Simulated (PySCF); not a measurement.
**NMR shielding calculation of C₆H₆F₂**

- system: C₆H₆F₂
- method: GIAO WP04/pcSseg-1 NMR shielding, non-relativistic, gas phase (PySCF 2.14.0)

The geometry comes from this level: GFN2-xTB. It belongs to a series of runs on one base structure; here: WP04/pcSseg-1; grid level 4. Figures and captions count atoms from 1; the log counts them from 0 in places.

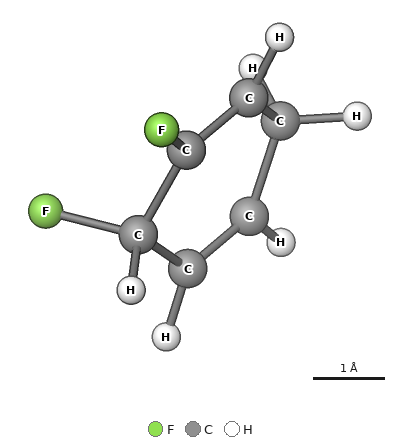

Figure 1. The structure (ball-and-stick view, seen at a tilt).

**Results in brief**

| quantity | value |
| --- | --- |
| outcome | converged |
| total energy | −440.975342 hartree |
| HOMO | −8.76 eV |
| LUMO | −2.63 eV |
| dipole moment | 3.39 D |
| isotropic shielding, F | 284.3 to 346.7 ppm |
| isotropic shielding, C | 5.6 to 142.1 ppm |
| isotropic shielding, H | 25.8 to 29.2 ppm |
| hardware | 1 CPU thread, shared host |
| wall time | 32 s |
| peak memory | 0.77 GiB |

**Notes**

Settings chosen away from the usual ones: WP04/pcSseg-1; grid level 4.

**Input file**
```
{"job": {"kind": "nmr", "xc": "WP04", "basis": "pcSseg-1", "pop": false, "grid": 4}, "charge": 0, "multiplicity": 1}
F      0.404248     2.618885    -0.598105
C      0.177699     1.334380    -0.239661
C     -0.957508     0.987332     0.341841
C     -1.258732    -0.430203     0.694905
C     -0.291145    -1.393343     0.089718
C      0.834149    -1.031804    -0.504481
C      1.293582     0.393205    -0.568311
F      2.331744     0.564187     0.357112
H     -1.707999     1.733227     0.555338
H     -2.275637    -0.675224     0.372261
H     -1.245309    -0.548456     1.784934
H     -0.562951    -2.437453     0.150263
H      1.514540    -1.760248    -0.918753
H      1.742641     0.645044    -1.539226
```

The first line tells a small driver script what to run in PySCF; the rest is the geometry in Å.

Run as:
```bash
OMP_NUM_THREADS=1 python <driver script> task.json out
```

**The program's output**
```
coarse grid: 12408 points
cycle   1  E = -440.7024851775  dE =  1.111e+00  |g| = 1.068e+00  |ddm| = 3.609e+00
cycle   2  E = -440.4511641323  dE =  2.513e-01  |g| = 1.671e+00  |ddm| = 1.960e+00
cycle   3  E = -440.8773081456  dE = -4.261e-01  |g| = 1.985e-01  |ddm| = 1.356e+00
cycle   4  E = -440.8855618700  dE = -8.254e-03  |g| = 5.769e-02  |ddm| = 2.123e-01
cycle   5  E = -440.8862154153  dE = -6.535e-04  |g| = 2.661e-02  |ddm| = 7.095e-02
cycle   6  E = -440.8863780610  dE = -1.626e-04  |g| = 9.319e-03  |ddm| = 2.701e-02
cycle   7  E = -440.8864004097  dE = -2.235e-05  |g| = 1.344e-03  |ddm| = 8.245e-03
cycle   8  E = -440.8864007701  dE = -3.604e-07  |g| = 4.322e-04  |ddm| = 1.461e-03
final grid: 323568 points
cycle   9  E = -440.9753197904  dE = -6.288e-05  |g| = 1.044e-02  |ddm| = 3.804e-02
cycle  10  E = -440.9752861491  dE =  3.364e-05  |g| = 1.759e-02  |ddm| = 2.004e-02
cycle  11  E = -440.9753420259  dE = -5.588e-05  |g| = 1.484e-03  |ddm| = 1.254e-02
cycle  12  E = -440.9753424463  dE = -4.204e-07  |g| = 3.784e-04  |ddm| = 1.499e-03
cycle  13  E = -440.9753424629  dE = -1.658e-08  |g| = 2.451e-04  |ddm| = 4.849e-04
cycle  14  E = -440.9753424783  dE = -1.546e-08  |g| = 4.830e-05  |ddm| = 2.240e-04
cycle  15  E = -440.9753424789  dE = -5.591e-10  |g| = 1.176e-05  |ddm| = 4.607e-05
```

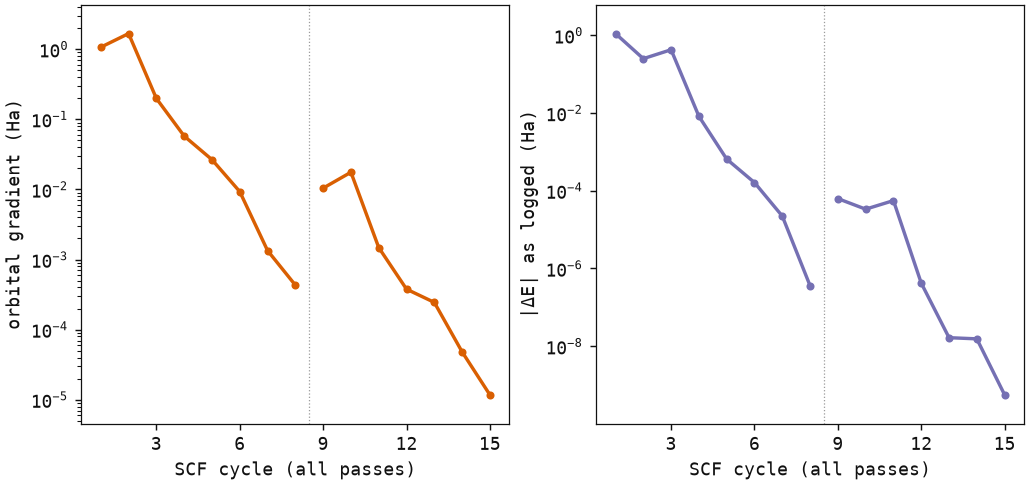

Figure 2. Convergence of the self-consistent field: orbital gradient and size of the energy change against the SCF cycle. The dotted line marks the change from a coarse to the final integration grid. The first 8 cycles use a coarse grid, the final grid takes over at cycle 9, and the field converges after 15 cycles in all.

```
converged SCF energy = -440.9753424789

GIAO shielding tensors (ppm)
atom      isotropic    diamagn.    paramagn.     s11        s22        s33       span
  0 F      284.275     479.372    -195.098    196.154    305.887    350.782    154.628
  1 C        5.602     254.973    -249.371    -90.889     48.585     59.110    149.998
  2 C       57.445     258.855    -201.410    -36.956     62.833    146.459    183.415
  3 C      142.060     250.783    -108.724    124.579    148.228    153.372     28.793
  4 C       34.766     256.535    -221.769    -80.896     33.788    151.406    232.301
  5 C       43.444     257.228    -213.785    -68.320     56.279    142.372    210.692
  6 C       87.103     243.810    -156.707     57.586     69.798    133.926     76.340
  7 F      346.664     476.486    -129.822    303.671    328.426    407.896    104.226
  8 H       26.246      30.284      -4.038     23.736     26.285     28.716      4.980
  9 H       29.179      29.026       0.153     24.749     27.725     35.062     10.314
 10 H       28.882      29.052      -0.169     25.410     26.631     34.606      9.196
 11 H       25.844      30.753      -4.909     23.969     25.638     27.926      3.957
 12 H       25.918      30.730      -4.812     23.835     25.874     28.045      4.210
 13 H       26.370      28.294      -1.924     24.554     25.384     29.173      4.619
```

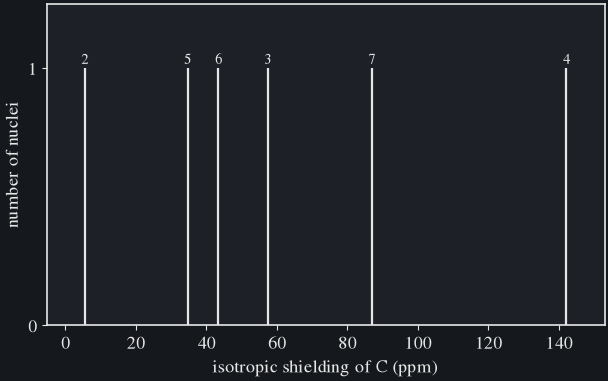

Figure 3. Isotropic shieldings of the carbon nuclei in this fixed geometry, labelled by atom number; shielding grows to the right, so chemical shift grows to the left. The least shielded is C2 (5.6 ppm), the most shielded C4 (142.1 ppm).

Hardware used: one thread of AMD EPYC 7B13. The machine was shared with other jobs.
